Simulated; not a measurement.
# C$_{4}$H$_{6}$O$_{2}$ (SMILES O=C1CCCO1): what the fields show

Input

```
crystal:
  periodic: [false, false, false]
  atoms:
    - {symbol: O, position_ang: [-1.440203, -0.707680, 2.069613]}
    - {symbol: C, position_ang: [-0.866943, -0.389282, 1.074064]}
    - {symbol: C, position_ang: [0.613029, -0.479517, 0.768341]}
    - {symbol: C, position_ang: [0.783041, 0.434023, -0.433011]}
    - {symbol: C, position_ang: [-0.598075, 0.360480, -1.073685]}
    - {symbol: O, position_ang: [-1.509500, 0.126141, 0.000902]}
    - {symbol: H, position_ang: [0.835186, -1.524337, 0.528664]}
    - {symbol: H, position_ang: [1.195962, -0.211363, 1.647461]}
    - {symbol: H, position_ang: [0.992397, 1.455497, -0.107492]}
    - {symbol: H, position_ang: [1.573752, 0.127589, -1.117613]}
    - {symbol: H, position_ang: [-0.676362, -0.470470, -1.782323]}
    - {symbol: H, position_ang: [-0.902284, 1.278930, -1.574931]}
basis:
  gaussian: {orbitals: def2-TZVPP}
hamiltonian: {xc: pbe0, dispersion: d4}
output: {orbitals: {seedname: orbitals}}
```

Command:

```sh
dft run in.yaml --threads 4 --pin off --events-out ev --progress --plain --max-ram 10444MiB
```

Geometry: PBE0-D4/def2-TZVP.

Theory: RKS PBE0-D4/def2-TZVPP.

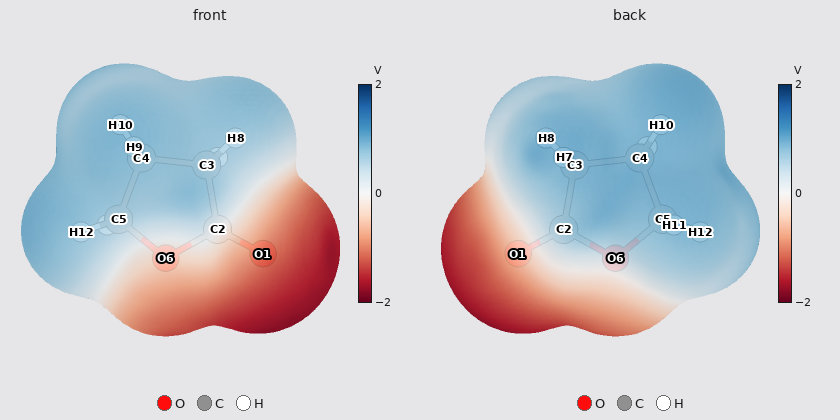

Figure 1. The electrostatic potential painted on the density surface at 0.001 e/bohr³, seen from the front and from behind; the colour scale runs from red (negative) to blue (positive).

Where is the surface potential most negative and most positive?

Answer. The most negative region (about −1.8 V) lies over O1, the most positive (about +1.0 V) over the C and H atoms. O1 is a likely acceptor of a hydrogen bond.

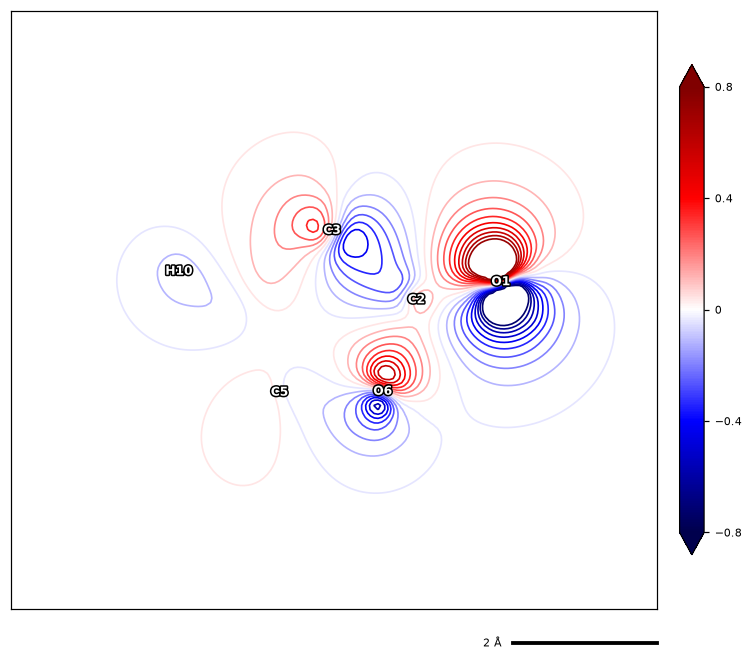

Figure 2. The HOMO on the plane of atoms C3, C2 and O6 (values in Å⁻³ᐟ²; the overall sign is arbitrary).

Where does this orbital lie, and at what energy?

Answer. Its weight (Hirshfeld) is mainly on O1 (about 65 %), C2 (about 10 %), C3 (about 10 %) and O6 (about 10 %). Its energy is −7.83 eV.

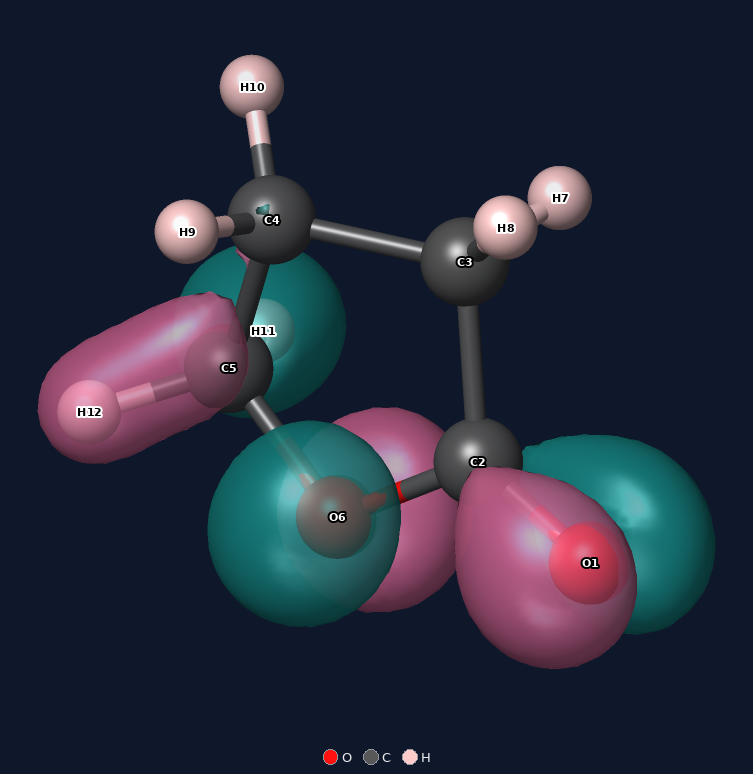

Figure 3. The HOMO−1 at ±0.15 Å⁻³ᐟ² (teal and pink are the two phases), seen at a tilt.

Describe this orbital and give its energy.

Answer. It lies mainly on O6 (about 40 %), O1 (about 30 %), C5 (about 10 %), C2 (about 5 %) and H11 (about 5 %). Its energy is −8.61 eV.

A run of the PBE0-D4/def2-TZVPP single point behind this (12 atoms in its input) took 4.8 s (wall time) on 4 threads of Arm Neoverse N1. The host was shared with other jobs. The program was a development build.
